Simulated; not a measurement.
# Se on Mo(100): the work function

The potential energy of an electron, averaged over planes parallel to the surface, for a clean slab of Mo(100) and one with Se on its upper face (PBE). Zero is each slab's Fermi level.

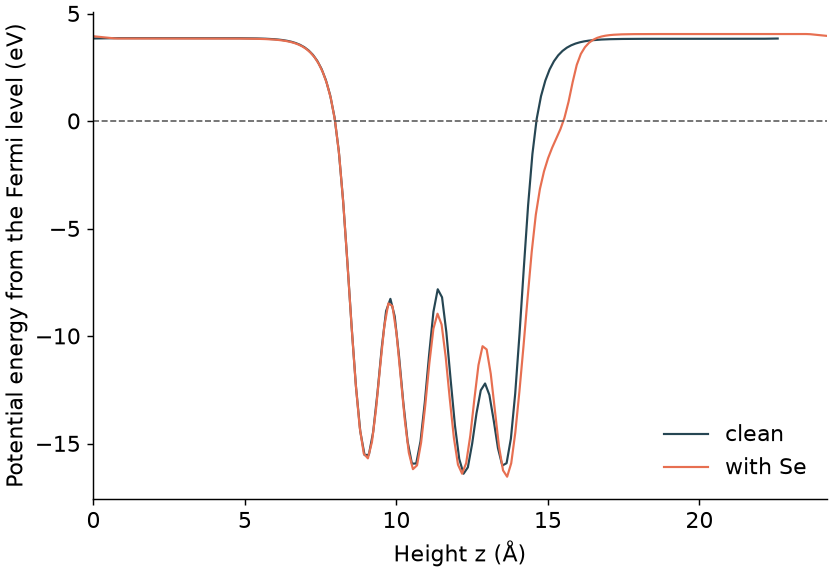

There is one Se atom to 19.8 Å² of surface. Se raises the work function of the covered face from 3.83 to 4.05 eV; the bare lower face of the same slab stays at 3.84 eV. A rise means that the layer carries a dipole with its negative end outwards, of 0.02 e Å for each adsorbate. The slopes at the cell's edges are the counter-step of the dipole correction.

Unless a measurement is named, the values are calculated.

What the underlying runs cost (PBE, cutoff 420 eV), all on 4 threads of Arm Neoverse V1, shared host:

| run | formula | atoms | k-mesh | wall time |
| --- | --- | --- | --- | --- |
| relaxation of atoms | Mo | 4 | 12×12×1 | 21 s |
| relaxation of atoms and DOS | Mo8Se | 18 | 6×6×1 | 4.4 min |
